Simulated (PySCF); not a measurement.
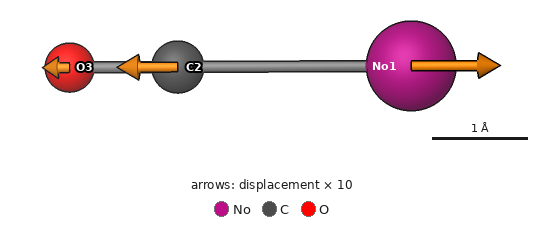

A relaxation of NoCO (charge +2). The starting structure is drawn; orange arrows show the displacements, 10 times their true length. The two geometries are superimposed by the best rigid fit.

Style: ball-and-stick. Shown at a tilt.

Computed with PySCF 2.14.0, RKS PBE0, No Stuttgart RSC 1997 with ECP60, C def2-SVP, O def2-SVP; non-relativistic Hamiltonian with scalar-relativistic core potentials; density fitting.

Input
```
mol = gto.M(atom='''
No     0.00000     0.00000    -0.30611
C      0.00000     0.00000     2.17609
O      0.00000     0.00000     3.32609''',
    basis={'No': 'Stuttgart RSC 1997', 'C': 'def2-SVP', 'O': 'def2-SVP'},
    ecp={'No': 'Stuttgart RSC 1997'},
    charge=2, spin=0)
mf = dft.RKS(mol, xc='PBE0')
mf.grids.atom_grid = (50, 194)  # f atoms: at least (60, 302), unpruned
mf = mf.density_fit()  # No AutoAux, C def2-universal-JKFIT, O def2-universal-JKFIT
mf.conv_tol = 1e-08; mf.max_cycle = 55
mf.kernel(dm0)
# quasi-Newton relaxation in Cartesian coordinates to a largest gradient under 0.00045 Eh/bohr, steps kept in the point group
```

Command:
```bash
OMP_NUM_THREADS=2 python run.py
```

Q: Which element moves most?

A: Nobelium: up to 0.096 Å, against 0.066 Å for carbon.

Q: What happened in the run?

A: The atom that moves furthest after the best rigid fit is No1 (0.096 Å). Largest moves by element: No 0.096 Å, C 0.066 Å, O 0.030 Å. Among the contacts that change: No1–C2 2.482 → 2.644 Å, C2–O3 1.150 → 1.114 Å. After 6 geometry steps the energy has fallen by 0.149 eV. Largest force component: 5.4 eV/Å at the start, 0.0016 eV/Å at the end. The run took 41 s on 2 threads of Arm Neoverse V1 (shared host), peak memory 0.66 GiB.
